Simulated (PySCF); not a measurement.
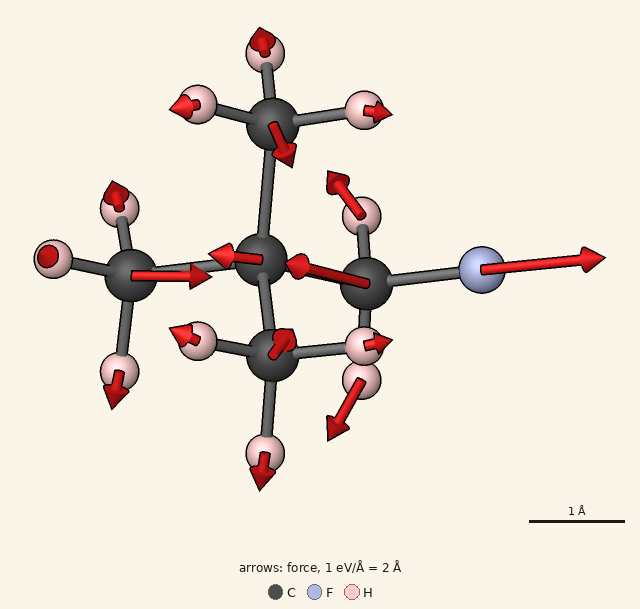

Starting geometry of C₅H₁₁F with the computed forces as red arrows. A ball-and-stick model, seen at a tilt.

The start comes from MMFF94s.

Method: PBE0-D3(BJ)/def2-SVP geometry optimisation, gas phase (PySCF). 

Is this structure relaxed? If not, where do the atoms go?

It isn't relaxed: the largest force vector, on the F atom, is 0.71 eV/Å. The final displacements have little in common with the starting forces (cosine between the two patterns 0.29). Over 3 geometry steps the energy falls by 3.15 kJ/mol. An H atom moves most after the best rigid fit: 0.052 Å. Largest moves by element: H 0.052 Å, C 0.029 Å, F 0.018 Å. Among the contacts that change: C–F 1.360 → 1.375 Å, C–C 1.535 → 1.524 Å, C–H 1.095 → 1.105 Å. The run took 26 s on 1 thread of Arm Neoverse V2 (shared host).
